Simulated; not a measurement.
# Pulling apart: O, between Ni (111) faces with pyramids, part 6 of 7

When does the contact break, and what does it conduct before?

DFT PBE, plane waves, PAW; relaxation of a junction, electrodes held but for their tips (the session's first sound run).

So far, conductance of the junction (G₀): step 3 (transmission, displacement 0 Å) 0.894; step 5 (other starting moments, displacement 0.3 Å) 0.879; step 7 (other starting moments, displacement 0.6 Å) 0.914; step 9 (other starting moments, displacement 0.9 Å) 0.990.

**10. Relaxing the junction, displacement 1.3 Å**

This step: DFT PBE, plane waves, PAW; relaxation of a junction, electrodes held but for their tips.

The electrodes are moved to a displacement of 1.3 Å, starting from the last relaxed geometry, with the added length put in thirds behind each tip atom and into one gap between the tips; the free atoms then relax.

The cell differs from the one that the last finished run ended in (c 22.516 → 22.916 Å).

input.yaml

```yaml
crystal:
  lattice:
    - [7.4670476093, 0.0, 0.0]
    - [3.7335238047, 6.4666529209, 0.0]
    - [0.0, 0.0, 22.9159383153]
  atoms:
    - { symbol: Ni, position: [0.722222222, 0.722222222, 0.0], spin: 0.66 }
    - { symbol: Ni, position: [0.722222222, 0.055555556, 0.0], spin: 0.66 }
    - { symbol: Ni, position: [0.722222222, 0.388888889, 0.0], spin: 0.66 }
    - { symbol: Ni, position: [0.055555556, 0.722222222, 0.0], spin: 0.66 }
    - { symbol: Ni, position: [0.055555556, 0.055555556, 0.0], spin: 0.63 }
    - { symbol: Ni, position: [0.055555556, 0.388888889, 0.0], spin: 0.63 }
    - { symbol: Ni, position: [0.388888889, 0.722222222, 0.0], spin: 0.66 }
    - { symbol: Ni, position: [0.388888889, 0.055555556, 0.0], spin: 0.63 }
    - { symbol: Ni, position: [0.388888889, 0.388888889, 0.0], spin: 0.66 }
    - { symbol: Ni, position: [0.833333333, 0.833333333, 0.088683821], spin: 0.68 }
    - { symbol: Ni, position: [0.833333333, 0.166666667, 0.088683821], spin: 0.67 }
    - { symbol: Ni, position: [0.833333333, 0.5, 0.088683821], spin: 0.67 }
    - { symbol: Ni, position: [0.166666667, 0.833333333, 0.088683821], spin: 0.67 }
    - { symbol: Ni, position: [0.166666667, 0.166666667, 0.088683821], spin: 0.66 }
    - { symbol: Ni, position: [0.166666667, 0.5, 0.088683821], spin: 0.67 }
    - { symbol: Ni, position: [0.5, 0.833333333, 0.088683821], spin: 0.67 }
    - { symbol: Ni, position: [0.5, 0.166666667, 0.088683821], spin: 0.67 }
    - { symbol: Ni, position: [0.5, 0.5, 0.088683821], spin: 0.69 }
    - { symbol: Ni, position: [0.944444444, 0.944444444, 0.17736764], spin: 0.73 }
    - { symbol: Ni, position: [0.944444444, 0.277777778, 0.17736764], spin: 0.68 }
    - { symbol: Ni, position: [0.944444444, 0.611111111, 0.17736764], spin: 0.73 }
    - { symbol: Ni, position: [0.277777778, 0.944444444, 0.17736764], spin: 0.68 }
    - { symbol: Ni, position: [0.277777778, 0.277777778, 0.17736764], spin: 0.68 }
    - { symbol: Ni, position: [0.277777778, 0.611111111, 0.17736764], spin: 0.68 }
    - { symbol: Ni, position: [0.611111111, 0.944444444, 0.17736764], spin: 0.73 }
    - { symbol: Ni, position: [0.611111111, 0.277777778, 0.17736764], spin: 0.68 }
    - { symbol: Ni, position: [0.611111111, 0.611111111, 0.17736764], spin: 0.68 }
    - { symbol: Ni, position: [0.395743945, 0.395743945, 0.265728383], spin: 0.91 }
    - { symbol: Ni, position: [0.70851211, 0.395743945, 0.265728383], spin: 0.91 }
    - { symbol: Ni, position: [0.395743945, 0.70851211, 0.265728383], spin: 0.91 }
    - { symbol: Ni, position: [0.5, 0.5, 0.373861583], spin: 0.98 }
    - { symbol: O, position: [0.5, 0.5, 0.452992607], spin: 0.37 }
    - { symbol: Ni, position: [0.5, 0.5, 0.537942749], spin: 0.98 }
    - { symbol: Ni, position: [0.604260143, 0.604260143, 0.645590353], spin: 0.91 }
    - { symbol: Ni, position: [0.291479714, 0.604260143, 0.645590353], spin: 0.91 }
    - { symbol: Ni, position: [0.604260143, 0.291479714, 0.645590353], spin: 0.91 }
    - { symbol: Ni, position: [0.388888889, 0.388888889, 0.73394854], spin: 0.68 }
    - { symbol: Ni, position: [0.388888889, 0.722222222, 0.73394854], spin: 0.68 }
    - { symbol: Ni, position: [0.388888889, 0.055555556, 0.73394854], spin: 0.73 }
    - { symbol: Ni, position: [0.722222222, 0.388888889, 0.73394854], spin: 0.68 }
    - { symbol: Ni, position: [0.722222222, 0.722222222, 0.73394854], spin: 0.68 }
    - { symbol: Ni, position: [0.722222222, 0.055555556, 0.73394854], spin: 0.68 }
    - { symbol: Ni, position: [0.055555556, 0.388888889, 0.73394854], spin: 0.73 }
    - { symbol: Ni, position: [0.055555556, 0.722222222, 0.73394854], spin: 0.68 }
    - { symbol: Ni, position: [0.055555556, 0.055555556, 0.73394854], spin: 0.73 }
    - { symbol: Ni, position: [0.5, 0.5, 0.82263236], spin: 0.69 }
    - { symbol: Ni, position: [0.5, 0.833333333, 0.82263236], spin: 0.67 }
    - { symbol: Ni, position: [0.5, 0.166666667, 0.82263236], spin: 0.67 }
    - { symbol: Ni, position: [0.833333333, 0.5, 0.82263236], spin: 0.67 }
    - { symbol: Ni, position: [0.833333333, 0.833333333, 0.82263236], spin: 0.66 }
    - { symbol: Ni, position: [0.833333333, 0.166666667, 0.82263236], spin: 0.67 }
    - { symbol: Ni, position: [0.166666667, 0.5, 0.82263236], spin: 0.67 }
    - { symbol: Ni, position: [0.166666667, 0.833333333, 0.82263236], spin: 0.67 }
    - { symbol: Ni, position: [0.166666667, 0.166666667, 0.82263236], spin: 0.68 }
    - { symbol: Ni, position: [0.611111111, 0.611111111, 0.911316179], spin: 0.66 }
    - { symbol: Ni, position: [0.611111111, 0.944444444, 0.911316179], spin: 0.63 }
    - { symbol: Ni, position: [0.611111111, 0.277777778, 0.911316179], spin: 0.66 }
    - { symbol: Ni, position: [0.944444444, 0.611111111, 0.911316179], spin: 0.63 }
    - { symbol: Ni, position: [0.944444444, 0.944444444, 0.911316179], spin: 0.63 }
    - { symbol: Ni, position: [0.944444444, 0.277777778, 0.911316179], spin: 0.66 }
    - { symbol: Ni, position: [0.277777778, 0.611111111, 0.911316179], spin: 0.66 }
    - { symbol: Ni, position: [0.277777778, 0.944444444, 0.911316179], spin: 0.66 }
    - { symbol: Ni, position: [0.277777778, 0.277777778, 0.911316179], spin: 0.66 }
magnetization:
  spin_polarized: true
kpoints:
  mp_grid: { grid: [2, 2, 1] }
scf:
  occupations: { method: fermi_dirac, width: 0.1 }
hamiltonian:
  xc: pbe
relax:
  constraints:
    - { sites: [0, 1, 2, 3, 4, 5, 6, 7, 8, 9, 10, 11, 12, 13, 14, 15, 16, 17, 18, 19, 20, 21, 22, 23, 24, 25, 26, 36, 37, 38, 39, 40, 41, 42, 43, 44, 45, 46, 47, 48, 49, 50, 51, 52, 53, 54, 55, 56, 57, 58, 59, 60, 61, 62] }
  f_tol: 0.05
  max_steps: 45
```

The run is started by

```sh
dft run input.yaml --threads 16 --pin off --max-ram 61440MiB --backend cuda --events-out ev --progress --plain --runs-dir out
```

Numbers of over 12 decimals in the logs are rounded to 6 here.

Log:

```text
[...]
Crystal: 63 atoms, lattice volume = 1106.537 Å³
Basis set: ecut = 420 eV, 21617 PW (Γ), exchange–correlation on 100×100×320 points (8 copies of the dense FFT grid, shifted against one another)
Bands: 700, of which v1, the nominal top of the filled ones, is band 561 counted from 1 (560 counted from 0)
Symmetry: 6 space group operations
[...]
k-points: 2 of 4
[...]
Starting moments: Σ|m| = 44.13 μB on 63 of 63 sites
[...]
- { symbol: Ni, position: [0.055556, 0.722222, 0.0] }
    - { symbol: Ni, position: [0.055556, 0.055556, 0.0] }
    - { symbol: Ni, position: [0.055556, 0.388889, 0.0] }
    - { symbol: Ni, position: [0.388889, 0.722222, 0.0] }
    - { symbol: Ni, position: [0.388889, 0.055556, 0.0] }
[...]
- { symbol: O, position: [0.5, 0.5, 0.483972] }
[...]
- { symbol: Ni, position: [0.944444444, 0.277777778, 0.911316] }
    - { symbol: Ni, position: [0.277778, 0.611111, 0.911316] }
    - { symbol: Ni, position: [0.277778, 0.944444, 0.911316] }
    - { symbol: Ni, position: [0.277778, 0.277777778, 0.911316] }
[key lines of the parts left out:]
SCF converged after 20 iterations
```

The job ended after 74 s (1 × NVIDIA GB200 with 16 threads of Arm Neoverse V2, shared host; peak memory 2.1 GiB).

The largest force component on a free atom ends at 0.028 eV/Å, under the limit of 0.05. The apex atoms end 3.48 Å apart, and their nearest bridge atoms lie at 1.73 Å (Ni–O) and 1.75 Å (Ni–O).

**11. The open system, displacement 1.3 Å**

This step: DFT PBE, plane waves, PAW; transmission of a junction between electrodes.

The transmission is computed for this geometry in the same way.

input.yaml

```yaml
crystal:
  lattice:
    - [7.4670476093, 0.0, 0.0]
    - [3.7335238047, 6.4666529209, 0.0]
    - [0.0, 0.0, 22.9159383153]
  atoms:
    - { symbol: Ni, position: [0.722222222, 0.722222222, 0.0], spin: 0.67 }
    - { symbol: Ni, position: [0.722222222, 0.055555556, 0.0], spin: 0.67 }
    - { symbol: Ni, position: [0.722222222, 0.388888889, 0.0], spin: 0.67 }
    - { symbol: Ni, position: [0.055555556, 0.722222222, 0.0], spin: 0.67 }
    - { symbol: Ni, position: [0.0555555557, 0.0555555557, 0.0], spin: 0.67 }
    - { symbol: Ni, position: [0.0555555557, 0.3888888887, 0.0], spin: 0.67 }
    - { symbol: Ni, position: [0.388888889, 0.722222222, 0.0], spin: 0.67 }
    - { symbol: Ni, position: [0.3888888887, 0.0555555557, 0.0], spin: 0.67 }
    - { symbol: Ni, position: [0.388888889, 0.388888889, 0.0], spin: 0.67 }
    - { symbol: Ni, position: [0.8333333333, 0.8333333333, 0.088683821], spin: 0.67 }
    - { symbol: Ni, position: [0.833333333, 0.166666667, 0.088683821], spin: 0.67 }
    - { symbol: Ni, position: [0.833333333, 0.5, 0.088683821], spin: 0.67 }
    - { symbol: Ni, position: [0.166666667, 0.833333333, 0.088683821], spin: 0.67 }
    - { symbol: Ni, position: [0.1666666667, 0.1666666667, 0.088683821], spin: 0.67 }
    - { symbol: Ni, position: [0.166666667, 0.5, 0.088683821], spin: 0.67 }
    - { symbol: Ni, position: [0.5, 0.833333333, 0.088683821], spin: 0.67 }
    - { symbol: Ni, position: [0.5, 0.166666667, 0.088683821], spin: 0.67 }
    - { symbol: Ni, position: [0.5, 0.5, 0.088683821], spin: 0.67 }
    - { symbol: Ni, position: [0.9444444443, 0.9444444443, 0.17736764], spin: 0.67 }
    - { symbol: Ni, position: [0.944444444, 0.277777778, 0.17736764], spin: 0.67 }
    - { symbol: Ni, position: [0.9444444443, 0.6111111113, 0.17736764], spin: 0.67 }
    - { symbol: Ni, position: [0.277777778, 0.944444444, 0.17736764], spin: 0.67 }
    - { symbol: Ni, position: [0.277777778, 0.277777778, 0.17736764], spin: 0.67 }
    - { symbol: Ni, position: [0.277777778, 0.611111111, 0.17736764], spin: 0.67 }
    - { symbol: Ni, position: [0.6111111113, 0.9444444443, 0.17736764], spin: 0.67 }
    - { symbol: Ni, position: [0.611111111, 0.277777778, 0.17736764], spin: 0.67 }
    - { symbol: Ni, position: [0.611111111, 0.611111111, 0.17736764], spin: 0.67 }
    - { symbol: Ni, position: [0.3942766858, 0.3942766858, 0.2621078303], spin: 0.89 }
    - { symbol: Ni, position: [0.7114466285, 0.3942766858, 0.2621078303], spin: 0.89 }
    - { symbol: Ni, position: [0.3942766858, 0.7114466285, 0.2621078303], spin: 0.89 }
    - { symbol: Ni, position: [0.5, 0.5, 0.4085415378], spin: 0.95 }
    - { symbol: O, position: [0.5, 0.5, 0.4839719117], spin: 0.33 }
    - { symbol: Ni, position: [0.5, 0.5, 0.5604722157], spin: 0.81 }
    - { symbol: Ni, position: [0.6056941498, 0.6056941498, 0.6481460216], spin: 0.9 }
    - { symbol: Ni, position: [0.2886117004, 0.6056941498, 0.6481460216], spin: 0.9 }
    - { symbol: Ni, position: [0.6056941498, 0.2886117004, 0.6481460216], spin: 0.9 }
    - { symbol: Ni, position: [0.388888889, 0.388888889, 0.73394854], spin: 0.67 }
    - { symbol: Ni, position: [0.388888889, 0.722222222, 0.73394854], spin: 0.67 }
    - { symbol: Ni, position: [0.3888888887, 0.0555555557, 0.73394854], spin: 0.67 }
    - { symbol: Ni, position: [0.722222222, 0.388888889, 0.73394854], spin: 0.67 }
    - { symbol: Ni, position: [0.722222222, 0.722222222, 0.73394854], spin: 0.67 }
    - { symbol: Ni, position: [0.722222222, 0.055555556, 0.73394854], spin: 0.67 }
    - { symbol: Ni, position: [0.0555555557, 0.3888888887, 0.73394854], spin: 0.67 }
    - { symbol: Ni, position: [0.055555556, 0.722222222, 0.73394854], spin: 0.67 }
    - { symbol: Ni, position: [0.0555555557, 0.0555555557, 0.73394854], spin: 0.67 }
    - { symbol: Ni, position: [0.5, 0.5, 0.82263236], spin: 0.67 }
    - { symbol: Ni, position: [0.5, 0.833333333, 0.82263236], spin: 0.67 }
    - { symbol: Ni, position: [0.5, 0.166666667, 0.82263236], spin: 0.67 }
    - { symbol: Ni, position: [0.833333333, 0.5, 0.82263236], spin: 0.67 }
    - { symbol: Ni, position: [0.8333333333, 0.8333333333, 0.82263236], spin: 0.67 }
    - { symbol: Ni, position: [0.833333333, 0.166666667, 0.82263236], spin: 0.67 }
    - { symbol: Ni, position: [0.166666667, 0.5, 0.82263236], spin: 0.67 }
    - { symbol: Ni, position: [0.166666667, 0.833333333, 0.82263236], spin: 0.67 }
    - { symbol: Ni, position: [0.1666666667, 0.1666666667, 0.82263236], spin: 0.67 }
    - { symbol: Ni, position: [0.611111111, 0.611111111, 0.911316179], spin: 0.67 }
    - { symbol: Ni, position: [0.6111111113, 0.9444444443, 0.911316179], spin: 0.67 }
    - { symbol: Ni, position: [0.611111111, 0.277777778, 0.911316179], spin: 0.67 }
    - { symbol: Ni, position: [0.9444444443, 0.6111111113, 0.911316179], spin: 0.67 }
    - { symbol: Ni, position: [0.9444444443, 0.9444444443, 0.911316179], spin: 0.67 }
    - { symbol: Ni, position: [0.944444444, 0.277777778, 0.911316179], spin: 0.67 }
    - { symbol: Ni, position: [0.277777778, 0.611111111, 0.911316179], spin: 0.67 }
    - { symbol: Ni, position: [0.277777778, 0.944444444, 0.911316179], spin: 0.67 }
    - { symbol: Ni, position: [0.277777778, 0.277777778, 0.911316179], spin: 0.67 }
magnetization:
  spin_polarized: true
kpoints:
  mp_grid: { grid: [4, 4, 1] }
scf:
  occupations: { method: fermi_dirac, width: 0.1 }
hamiltonian:
  xc: pbe
output:
  transmission:
    leads: [[54, 0]]
    e_range: [-0.42, 0.42]
    de: 0.035
    kmesh: [4, 4]
  write_potential: true
  write_density: true
  volumetric_format: npy
```

Log:

```text
[...]
Crystal: 63 atoms, lattice volume = 1106.537 Å³
Basis set: ecut = 420 eV, 21617 PW (Γ)
Bands: 700, of which v1, the nominal top of the filled ones, is band 561 counted from 1 (560 counted from 0)
Symmetry: 6 space group operations
[...]
k-points: 4 of 16 (time reversal used)
[...]
Starting moments: Σ|m| = 43.64 μB on 63 of 63 sites
[...]
SCF converged after 59 iterations
[...]
--- Transmission ---
  basis      : 421 plane waves across, 33 finite elements along
  points     : 4, standing for a mesh of 4 x 4
  on the GPU : 4 up, 4 down of these points
[...]
filled         : 5.5 meV under the level at which it is neutral
    channels       : 5.812500e0 up, 1.400000e1 down
[...]
junction   : crystal 0 to crystal 0, -0.33 to 20.56 Å
    transmission   : 2.966458e-1 up, 1.961089e0 down
[...]
resistance     : 5.4242e-3 Ω µm² beyond half of each lead's own
```

Wall time 2.2 min (1 × NVIDIA GB200 with 16 threads); peak memory 7.2 GiB; 20 min of CPU time.

Table of transmission by energy, zero at the Fermi level:

```tsv
energy (eV)	spin up	spin down
-0.420	0.573	0.438
-0.315	0.441	1.05
-0.245	0.367	0.986
-0.140	0.29	1.61
-0.035	0.285	2.08
0.000	0.297	1.96
0.035	0.313	1.33
0.070	0.318	0.934
0.140	0.309	0.732
0.245	0.304	0.736
0.315	0.303	0.745
0.420	0.296	0.800
```

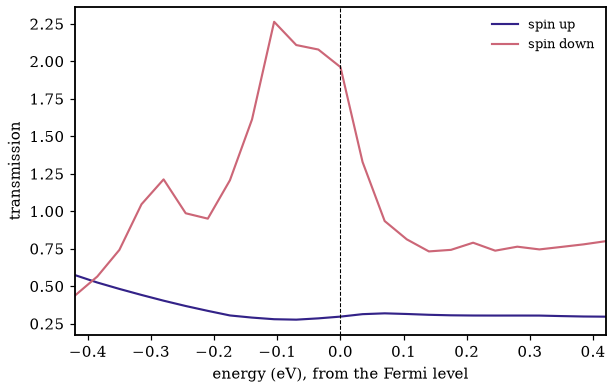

Transmission, plotted against energy.

The conductance is 1.02 G₀. The conductance is 1.0 times that of the last run that gave one. The lead's Hamiltonian steps by 14.9 meV, which the program lets pass, though it counts in the error estimate. The largest term of the program's error estimate is 124 %, from band edges of the leads and from resonances.

(Continued in part 7 of 7.)

[Logs are printed without paths, hosts, clocks, repeated set-up lines and the standing remarks that a program may print on its own settings, such as how far it seeks lower states.]

[Hosts, paths, dates, database ids (printed as entryN), source tags and the programs' standing remarks are cut or masked in the printed files.]
